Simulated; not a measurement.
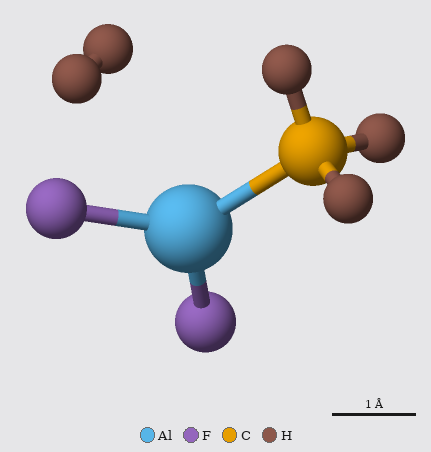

Starting structure of CH$_{5}$AlF$_{2}$. Style: ball-and-stick. Shown at a tilt.

The run was meant to prepare an end point of a later path (reaction) calculation, from a guessed geometry; whether the relaxed structure still is that end point isn't judged here.

Theory: RKS revPBE-D4/6-31G*.

The input:
```yaml
crystal:
  periodic: [false, false, false]
  atoms:
    - { symbol: Al, position_ang: [0.022501, -0.210417, 0.008766] }
    - { symbol: F, position_ang: [-0.029005, -0.321859, 1.689439] }
    - { symbol: C, position_ang: [1.702459, -0.09119, -0.977527] }
    - { symbol: H, position_ang: [2.080574, -1.088487, -1.266366] }
    - { symbol: H, position_ang: [1.570168, 0.49282, -1.905053] }
    - { symbol: H, position_ang: [2.478961, 0.400383, -0.366692] }
    - { symbol: F, position_ang: [-1.463698, -0.252247, -0.758115] }
    - { symbol: H, position_ang: [0.061538, 2.368042, 0.992731] }
    - { symbol: H, position_ang: [0.045501, 1.785854, 1.403217] }
basis:
  gaussian: { orbitals: "6-31G*" }
hamiltonian:
  xc: revpbe
  dispersion: d4
relax:
  f_tol: 0.03
  max_steps: 50
```

Command:
```bash
dft run input.yaml --threads 1 --pin off --max-ram 2048MiB --backend cpu --events-out ev --progress --plain --runs-dir out
```

> What does the optimiser find from here?

Over 8 geometry steps the energy falls by 7.25 kJ/mol. The largest force component goes from 1.3 to 0.021 eV/Å. The largest move after the best rigid fit is that of F2, 0.32 Å. By element the largest moves are F 0.32 Å, H 0.29 Å, Al 0.08 Å, C 0.06 Å. Near-neighbour distances that change, for instance: H8–H9 0.713 → 0.750 Å, Al1–F2 1.685 → 1.676 Å.

Step by step:

```
step  E − E(0), kJ/mol  largest force component, eV/Å
   0              0.00                         1.2882
   1             -5.67                         0.4043
   2             -6.01                         0.4459
   3             -6.66                         0.3117
   4             -6.92                         0.1558
   5             -7.13                         0.0875
   6             -7.19                         0.0646
   7             -7.24                         0.0387
   8             -7.25                         0.0206
```

Final geometry:

```xyz
9

Al    0.0198   -0.2688    0.0629
F    -0.0025   -0.6431    1.6965
C     1.6873   -0.0617   -0.9321
H     2.0418   -1.0374   -1.3112
H     1.5555    0.6031   -1.8033
H     2.4840    0.3540   -0.2913
F    -1.4747   -0.1870   -0.6857
H     0.0796    2.3356    0.7099
H     0.0782    1.9882    1.3748
```

After the run, drawn alike:

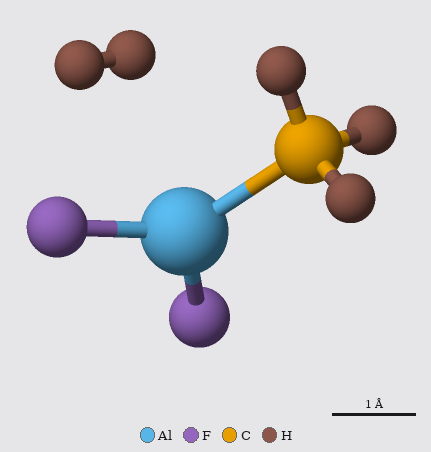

The revPBE-D4/6-31G* relaxation behind this (9 atoms in its input) took 11 s of wall time on one thread of Intel Xeon 6975P-C (Granite Rapids), with a peak memory of 0.17 GiB. The host was shared with other jobs. The program was a development build.
